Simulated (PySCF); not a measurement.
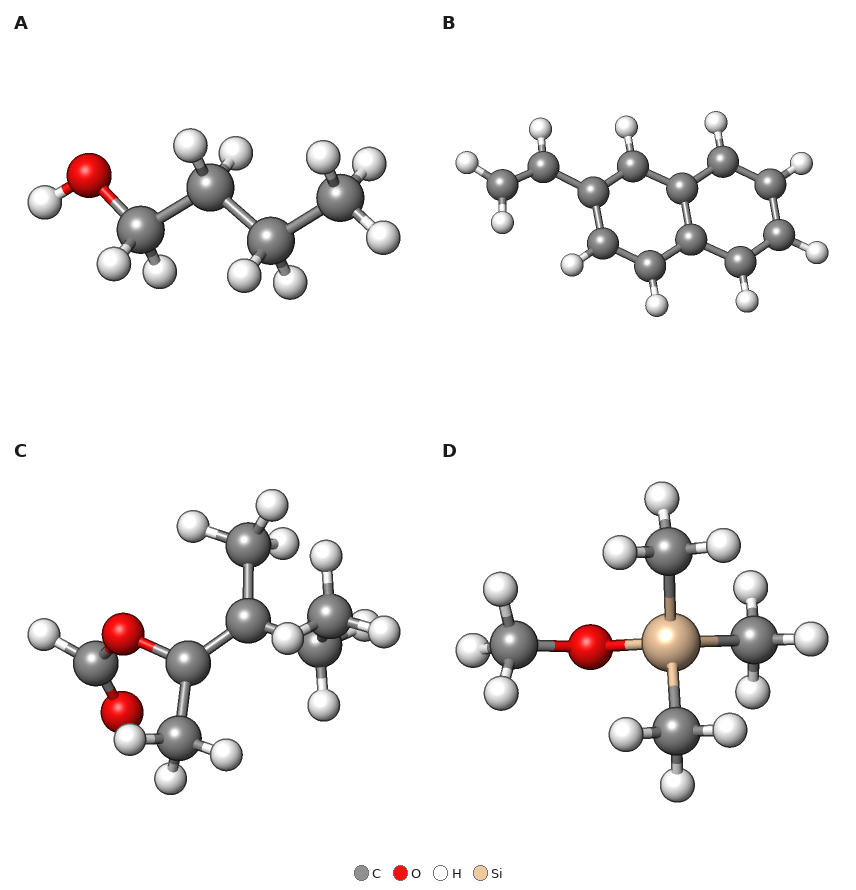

The picture comes from a calculation with PySCF.

```xyz
21
charge 0, multiplicity 1
C    -2.5208   -0.6241   -0.3854
C    -1.5037   -0.2237    0.6807
C    -0.2777    0.4400    0.1082
C    -0.4143    1.9004   -0.1987
C     0.8531   -0.2394   -0.1347
C     1.1324   -1.6873    0.0830
O     1.9167    0.4468   -0.7417
C     3.0382    0.6481   -0.0428
O     3.2344    0.3215    1.0898
H    -3.4323   -1.0412    0.0695
H    -2.1011   -1.3828   -1.0638
H    -2.8217    0.2370   -1.0019
H    -1.9750    0.4794    1.3886
H    -1.2281   -1.1050    1.2782
H     0.4325    2.2866   -0.7782
H    -0.4926    2.4835    0.7348
H    -1.3384    2.0931   -0.7678
H     1.5486   -2.1262   -0.8379
H     1.8779   -1.8203    0.8826
H     0.2262   -2.2442    0.3465
H     3.7689    1.1763   -0.6909
```

> Which picture belongs to the input above?

C. The file holds C7H12O2, `CC/C(C)=C(\C)OC=O`.

Time and hardware: 4 timed runs behind this (inputs of 15 to 22 atoms) took 32 s to 3.3 min of wall time each, on one thread of various Arm Neoverse and Intel Xeon processors. The hosts were shared with other jobs, which can slow a run.
